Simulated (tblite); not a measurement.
**Molecular dynamics, with input and output: C$_{2}$H$_{6}$Br$_{2}$Si (part 1 of 2)**

- system: C$_{2}$H$_{6}$Br$_{2}$Si, SMILES BrCC[SiH2]Br
- method: GFN2-xTB, R-SCC (tblite 0.8.0)

The geometry comes from this level: GFN2-xTB.

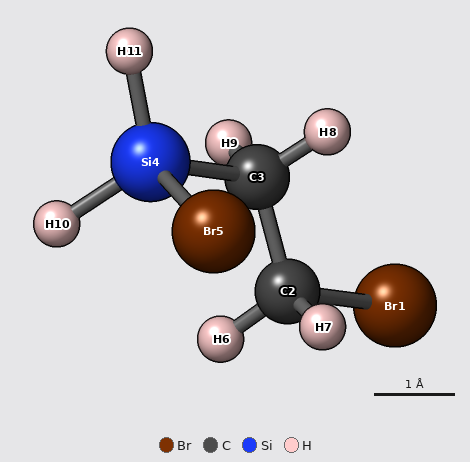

Fig. 1: The input geometry (ball-and-stick view, seen at a tilt; atoms are numbered from 1 in the order of the input). Bond lengths as drawn: Br–C 1.97 Å, Br–Si 2.22 Å, C–C 1.51 Å, C–H 1.09 Å, C–Si 1.90 Å and H–Si 1.45 to 1.46 Å.

**Input (calc.py)**
```python
import json
import numpy as np
from ase import Atom, Atoms
from tblite.ase import TBLite
from ase.units import kJ, mol as mol_
from ase.units import Debye
from ase import units
from ase.md.velocitydistribution import MaxwellBoltzmannDistribution, Stationary, ZeroRotation
from ase.md.verlet import VelocityVerlet

atoms = Atoms([
    Atom("Br", (-1.435850, 1.910230, 1.973870)),
    Atom("C", (-0.756910, 1.028700, 0.349080)),
    Atom("C", (0.033700, -0.215910, 0.682820)),
    Atom("Si", (0.657040, -1.108650, -0.876400)),
    Atom("Br", (1.922540, 0.327380, -1.996310)),
    Atom("H", (-1.639030, 0.805440, -0.250320)),
    Atom("H", (-0.148870, 1.777360, -0.158560)),
    Atom("H", (0.879460, 0.053210, 1.321250)),
    Atom("H", (-0.588880, -0.901140, 1.261720)),
    Atom("H", (-0.436960, -1.446100, -1.775670)),
    Atom("H", (1.513770, -2.230520, -0.531490)),
])
start = atoms.get_positions()

atoms.calc = TBLite(method="GFN2-xTB", verbosity=0)
MaxwellBoltzmannDistribution(atoms, temperature_K=300, rng=np.random.default_rng(449))
Stationary(atoms)
ZeroRotation(atoms)
dyn = VelocityVerlet(atoms, timestep=0.1 * units.fs, trajectory="md.traj", logfile="-", loginterval=30)
dyn.run(600)
print(f"Potential energy: {atoms.get_potential_energy() / (kJ / mol_):.6f} kJ/mol")
print(f"Dipole: {np.linalg.norm(atoms.get_dipole_moment()) / Debye:.4f} D")
print("Charges:", np.round(atoms.get_charges(), 4))
print("Final positions (angstrom):")
for a in atoms:
    print(f"{a.symbol:<2} {a.x:12.6f} {a.y:12.6f} {a.z:12.6f}")
json.dump(dict(energy=atoms.get_potential_energy(), forces=atoms.get_forces().tolist(), dipole=atoms.get_dipole_moment().tolist(), charges=atoms.get_charges().tolist(),
               symbols=atoms.get_chemical_symbols(), start=start.tolist(), final=atoms.positions.tolist()), open("results.json", "w"))
```

Run on 1 thread of Intel Xeon @ 2.70GHz, 189 GiB of memory available, shared host.

Run as:
```bash
python calc.py
```

**What the program printed**
```
Time[ps]      Etot[eV]     Epot[eV]     Ekin[eV]    T[K]
0.0000        -469.9118    -470.3334       0.4216   296.5
0.0030        -469.9118    -470.2145       0.3028   212.9
0.0060        -469.9118    -470.1585       0.2468   173.5
0.0090        -469.9118    -470.1189       0.2071   145.6
0.0120        -469.9118    -470.1571       0.2453   172.6
0.0150        -469.9118    -470.1535       0.2417   170.0
0.0180        -469.9118    -470.1494       0.2376   167.1
0.0210        -469.9118    -470.2005       0.2887   203.1
0.0240        -469.9118    -470.1877       0.2759   194.0
0.0270        -469.9118    -470.1489       0.2371   166.7
0.0300        -469.9118    -470.1012       0.1894   133.2
0.0330        -469.9118    -470.1152       0.2034   143.0
0.0360        -469.9118    -470.1447       0.2329   163.8
0.0390        -469.9118    -470.1333       0.2214   155.7
0.0420        -469.9118    -470.1004       0.1886   132.6
0.0450        -469.9118    -470.0953       0.1835   129.0
0.0480        -469.9118    -470.0459       0.1341    94.3
0.0510        -469.9118    -470.0921       0.1803   126.8
0.0540        -469.9118    -470.0784       0.1666   117.2
0.0570        -469.9118    -470.1525       0.2407   169.3
0.0600        -469.9118    -470.0814       0.1696   119.3
Potential energy: -45355.959572 kJ/mol
Dipole: 5.2219 D
Charges: [-0.2146  0.0233 -0.1414  0.5024 -0.2054  0.0528  0.0614  0.0446  0.0339
 -0.0873 -0.0696]
Final positions (angstrom):
Br    -1.490518     1.953462     2.075079
C     -0.884733     1.043358     0.369840
C     -0.211709    -0.282864     0.657760
Si     0.774435    -1.068914    -0.851436
Br     1.998389     0.278998    -2.104645
H     -1.814353     0.942447    -0.229857
H     -0.209783     1.828901    -0.025989
H      0.494122    -0.154041     1.499727
H     -0.949168    -1.044229     0.855620
H     -0.220105    -1.578859    -1.852970
H      1.776237    -2.011713    -0.459039
```

**Trajectory as extended XYZ (Å, eV, eV/Å), 21 frames, from step=0 to step=600**
```
11
Properties=species:S:1:pos:R:3:forces:R:3 step=0 time_fs=0.0 energy=-470.33340 temperature=296.5
Br   -1.4359    1.9102    1.9739    0.0010  -0.0008   0.0008
C    -0.7569    1.0287    0.3491    0.0003   0.0005  -0.0008
C     0.0337   -0.2159    0.6828    0.0003   0.0048  -0.0034
Si    0.6570   -1.1086   -0.8764    0.0003   0.0001   0.0038
Br    1.9225    0.3274   -1.9963   -0.0032   0.0003  -0.0032
H    -1.6390    0.8054   -0.2503    0.0009   0.0011  -0.0040
H    -0.1489    1.7774   -0.1586    0.0006  -0.0018   0.0036
H     0.8795    0.0532    1.3213    0.0005  -0.0029   0.0016
H    -0.5889   -0.9011    1.2617   -0.0020  -0.0019  -0.0006
H    -0.4370   -1.4461   -1.7757    0.0018  -0.0016   0.0018
H     1.5138   -2.2305   -0.5315   -0.0004   0.0022   0.0003
11
Properties=species:S:1:pos:R:3:forces:R:3 step=30 time_fs=3.0 energy=-470.21452 temperature=212.9
Br   -1.4402    1.9141    1.9814    0.1679   0.0443  -0.0655
C    -0.7459    1.0281    0.3430   -1.2308   0.4207  -0.3885
C     0.0009   -0.2244    0.6921    1.3078   0.1411  -0.3774
Si    0.6616   -1.1119   -0.8768   -0.8538   0.2675  -0.3801
Br    1.9292    0.3260   -2.0038   -0.1158   0.0142   0.0203
H    -1.6948    0.8250   -0.2210    0.8101  -0.0537   0.3050
H    -0.1993    1.8089   -0.2239    0.0092  -0.5784   0.4815
H     0.8729   -0.0012    1.3390   -0.2069   0.2262  -0.3154
H    -0.5648   -0.9056    1.2967   -0.6932  -0.2825   0.0990
H    -0.4616   -1.4999   -1.7969    0.5968   0.2132   0.4688
H     1.5783   -2.1624   -0.5542    0.2087  -0.4126   0.1523
11
Properties=species:S:1:pos:R:3:forces:R:3 step=60 time_fs=6.0 energy=-470.15853 temperature=173.5
Br   -1.4444    1.9180    1.9888    0.2779   0.1010  -0.0886
C    -0.7431    1.0301    0.3349   -1.3279   0.1056   0.4721
C    -0.0236   -0.2325    0.6990    1.1004  -0.4938  -0.2890
Si    0.6638   -1.1145   -0.8782   -0.4646   0.0671  -0.0577
Br    1.9357    0.3245   -2.0113   -0.2024   0.0392   0.0352
H    -1.6925    0.8384   -0.1716    0.1097  -0.3106  -0.2060
H    -0.2449    1.7981   -0.2528    0.5157  -0.1983   0.3106
H     0.8519   -0.0366    1.3335    0.0085   0.3819  -0.1342
H    -0.5919   -0.9267    1.3339   -0.3607   0.3020  -0.4931
H    -0.4400   -1.5371   -1.7820    0.4594   0.1829   0.3292
H     1.6564   -2.1245   -0.5652   -0.1161  -0.1769   0.1215
11
Properties=species:S:1:pos:R:3:forces:R:3 step=90 time_fs=9.0 energy=-470.11886 temperature=145.6
Br   -1.4483    1.9220    1.9961    0.3363   0.1082  -0.1639
C    -0.7495    1.0327    0.3303   -0.8380  -0.4400   1.2692
C    -0.0402   -0.2437    0.7036    0.6311  -0.4641  -0.5033
Si    0.6648   -1.1169   -0.8796    0.7105   0.0626   0.7341
Br    1.9421    0.3231   -2.0187   -0.2759   0.0478   0.0583
H    -1.6826    0.8263   -0.1403   -0.6861  -0.3614  -0.6844
H    -0.2479    1.7716   -0.2564    0.7444   0.2850   0.0064
H     0.8317   -0.0408    1.3177    0.2144   0.3100   0.2061
H    -0.6501   -0.9256    1.3325    0.0261   0.4617  -0.6302
H    -0.3841   -1.5608   -1.7431   -0.3468  -0.1351  -0.3580
H     1.7240   -2.1015   -0.5659   -0.5160   0.1253   0.0657
11
Properties=species:S:1:pos:R:3:forces:R:3 step=120 time_fs=12.0 energy=-470.15713 temperature=172.6
Br   -1.4518    1.9262    2.0033    0.3531   0.0194  -0.3455
C    -0.7624    1.0325    0.3336   -0.9562  -0.4209   0.3736
C    -0.0517   -0.2575    0.7044    0.9094   0.5275  -0.8993
Si    0.6678   -1.1189   -0.8789    1.0162   0.2547   0.9381
Br    1.9481    0.3218   -2.0261   -0.3437   0.0347   0.0848
H    -1.7152    0.7881   -0.1595    0.3624   0.1792  -0.2007
H    -0.1951    1.7610   -0.2534   -0.0249  -0.1903   0.3721
H     0.8253   -0.0203    1.3165   -0.1419  -0.0105   0.1710
H    -0.7100   -0.8910    1.2829   -0.0640  -0.1834  -0.0037
H    -0.3544   -1.5949   -1.7319   -0.6232  -0.2514  -0.5951
H     1.7504   -2.0707   -0.5603   -0.4872   0.0409   0.1046
11
Properties=species:S:1:pos:R:3:forces:R:3 step=150 time_fs=15.0 energy=-470.15348 temperature=170.0
Br   -1.4549    1.9303    2.0101    0.3092  -0.1073  -0.5035
C    -0.7819    1.0292    0.3399   -0.4855  -0.4310  -0.1437
C    -0.0569   -0.2679    0.6991    0.6298   1.0174  -0.8054
Si    0.6735   -1.1203   -0.8756   -0.1157   0.2260   0.0911
Br    1.9537    0.3205   -2.0334   -0.3946   0.0029   0.1091
H    -1.7231    0.7635   -0.1977    0.7238   0.5135   0.1198
H    -0.1422    1.7378   -0.2212   -0.5469  -0.2520   0.4212
H     0.8075   -0.0003    1.3298   -0.3877  -0.2963   0.0962
H    -0.7733   -0.8696    1.2302    0.1257  -0.4988   0.2798
H    -0.3692   -1.6460   -1.7641    0.1936   0.1782   0.1135
H     1.7380   -2.0387   -0.5450   -0.0519  -0.3526   0.2219
11
Properties=species:S:1:pos:R:3:forces:R:3 step=180 time_fs=18.0 energy=-470.14942 temperature=167.1
Br   -1.4577    1.9344    2.0163    0.2039  -0.2274  -0.5566
C    -0.8044    1.0227    0.3460    0.5103  -0.5641   0.5340
C    -0.0584   -0.2717    0.6881   -0.6815   0.4852  -0.3274
Si    0.6791   -1.1210   -0.8719   -0.5869   0.1751  -0.3926
Br    1.9589    0.3192   -2.0406   -0.4229  -0.0646   0.1532
H    -1.6797    0.7787   -0.2311   -0.3276   0.2866  -0.2410
H    -0.1292    1.6989   -0.1572   -0.1492   0.4531  -0.0962
H     0.7611   -0.0036    1.3534   -0.0546  -0.2876   0.2451
H    -0.8216   -0.8859    1.1966    0.7626  -0.1754  -0.0378
H    -0.3714   -1.6834   -1.7897    0.5667   0.4178   0.4690
H     1.7197   -2.0354   -0.5111    0.1792  -0.4988   0.2503
11
Properties=species:S:1:pos:R:3:forces:R:3 step=210 time_fs=21.0 energy=-470.20053 temperature=203.1
Br   -1.4603    1.9382    2.0219    0.0697  -0.3437  -0.5405
C    -0.8237    1.0124    0.3556    0.8889  -0.2574   0.5738
C    -0.0641   -0.2717    0.6747   -0.9748   0.1514  -0.0067
Si    0.6832   -1.1211   -0.8692    0.2044  -0.0001  -0.1042
Br    1.9637    0.3179   -2.0476   -0.4370  -0.1680   0.2283
H    -1.6589    0.8191   -0.2823   -0.6275   0.1034  -0.1870
H    -0.1303    1.6951   -0.0988    0.0724   0.6253  -0.2751
H     0.7091   -0.0307    1.3961    0.1830  -0.1401   0.1299
H    -0.8112   -0.9201    1.1623    0.5429  -0.1772  -0.0774
H    -0.3296   -1.6877   -1.7793    0.2458   0.2700   0.2084
H     1.7120   -2.0702   -0.4576   -0.1677  -0.0636   0.0503
11
Properties=species:S:1:pos:R:3:forces:R:3 step=240 time_fs=24.0 energy=-470.18769 temperature=194.0
Br   -1.4628    1.9416    2.0270   -0.0544  -0.4384  -0.4658
C    -0.8371    1.0007    0.3684    0.5201   0.7094  -0.6059
C    -0.0761   -0.2705    0.6613   -0.1623   0.1262   0.3592
Si    0.6880   -1.1212   -0.8667    1.3352   0.2402   0.6209
Br    1.9680    0.3163   -2.0543   -0.4342  -0.2645   0.3063
H    -1.6814    0.8698   -0.3421    0.3444   0.0692   0.7357
H    -0.1312    1.7371   -0.0602   -0.3885  -0.1762   0.0214
H     0.6696   -0.0699    1.4464    0.0359   0.0189  -0.3944
H    -0.7587   -0.9717    1.1232   -0.2472  -0.3885   0.0868
H    -0.2709   -1.6714   -1.7550   -0.5674  -0.1879  -0.5293
H     1.6912   -2.1114   -0.3996   -0.3816   0.2916  -0.1349
11
Properties=species:S:1:pos:R:3:forces:R:3 step=270 time_fs=27.0 energy=-470.14889 temperature=166.7
Br   -1.4654    1.9445    2.0316   -0.1538  -0.4679  -0.2892
C    -0.8465    0.9938    0.3777    0.3693   1.2069  -0.5731
C    -0.0898   -0.2688    0.6504   -0.0422  -0.5611   0.6200
Si    0.6966   -1.1205   -0.8626    1.1232   0.3677   0.3955
Br    1.9718    0.3145   -2.0608   -0.4112  -0.3232   0.3565
H    -1.6831    0.9243   -0.3461    0.2444  -0.2084   0.7190
H    -0.1599    1.7685   -0.0226   -0.1801  -0.4426  -0.0278
H     0.6351   -0.1071    1.4663    0.0980   0.2122  -0.4929
H    -0.7217   -1.0504    1.0882   -0.3745   0.1425  -0.1053
H    -0.2539   -1.6671   -1.7698   -0.4921  -0.1477  -0.4582
H     1.6406   -2.1306   -0.3519   -0.1810   0.2216  -0.1445
11
Properties=species:S:1:pos:R:3:forces:R:3 step=300 time_fs=30.0 energy=-470.10117 temperature=133.2
Br   -1.4682    1.9469    2.0358   -0.1981  -0.4309  -0.0605
C    -0.8530    0.9950    0.3836    0.5689   0.7510   0.5589
C    -0.1041   -0.2711    0.6436   -0.3618  -1.1378   0.2987
Si    0.7083   -1.1187   -0.8575   -0.0844   0.3812  -0.6395
Br    1.9752    0.3123   -2.0668   -0.3744  -0.3507   0.3852
H    -1.6719    0.9611   -0.2959   -0.8144  -0.4511  -0.2230
H    -0.1996    1.7682    0.0100    0.5849   0.0829  -0.3928
H     0.6108   -0.1269    1.4480    0.3729   0.2879  -0.0463
H    -0.7152   -1.1161    1.0452   -0.2396   0.7698  -0.1842
H    -0.2740   -1.6727   -1.8188    0.2809   0.2768   0.2983
H     1.5763   -2.1334   -0.3154    0.2652  -0.1794   0.0053
```

Cost: the tblite run behind this (11 atoms in its input) took 7.5 s of wall time on one thread of Intel Xeon at 2.7 GHz. The machine was shared, so the time is rough.
